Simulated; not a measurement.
The calculation used the in-house radial solver at this level: Dirac Kohn-Sham, PBE, spin-unpolarised, spherical densities, point nucleus. The occupation of the 6p shell is varied from Cm⁺ ([Xe] 4f14 5d10 5f7 6s2 6p5 6d1 7s2 (5f5/2: 6, 5f7/2: 1, 6p1/2: 2, 6p3/2: 3, 6d3/2: 1)) to Cm ([Rn] 5f7 6d1 7s2 (5f5/2: 6, 5f7/2: 1, 6d3/2: 1)), with spherical fractional occupations. Wanted, and plotted below: the total energy less the straight line between the end points, and the eigenvalue of 6p3/2 (the dashed line is minus the energy to take the whole electron out).

The curve is convex (below the straight line), with the largest deviation among the points computed, −1.18 eV, at 0.5. The end points differ by 27.4 eV, the energy to take the electron out. The eigenvalue, which is the slope of the energy (Janak's theorem), moves from −32.3 eV at 0 to −22.8 eV at 1; for a straight line it would stay constant, and a parabola would sag by an eighth of this change, scaled to a whole electron, 1.18 eV. Convexity is the mark of the delocalisation error, which puts fractional charges too low; for p, d and f shells the spherical spreading of the fraction adds to it. The shell lies under occupied ones, so the straight line is a guide here rather than an exact condition.

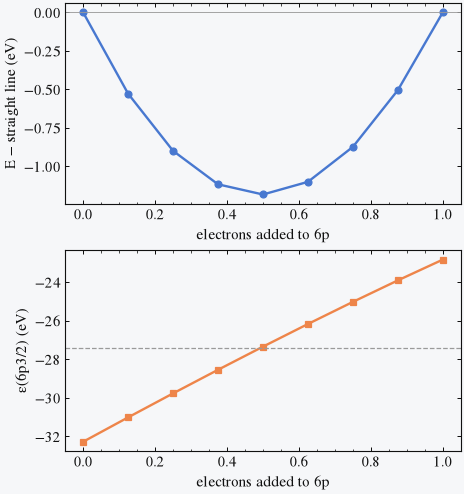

Cost: 9 timed runs behind this took 0.32 to 0.34 s of wall time each (median 0.33 s), on one thread (processor not recorded).
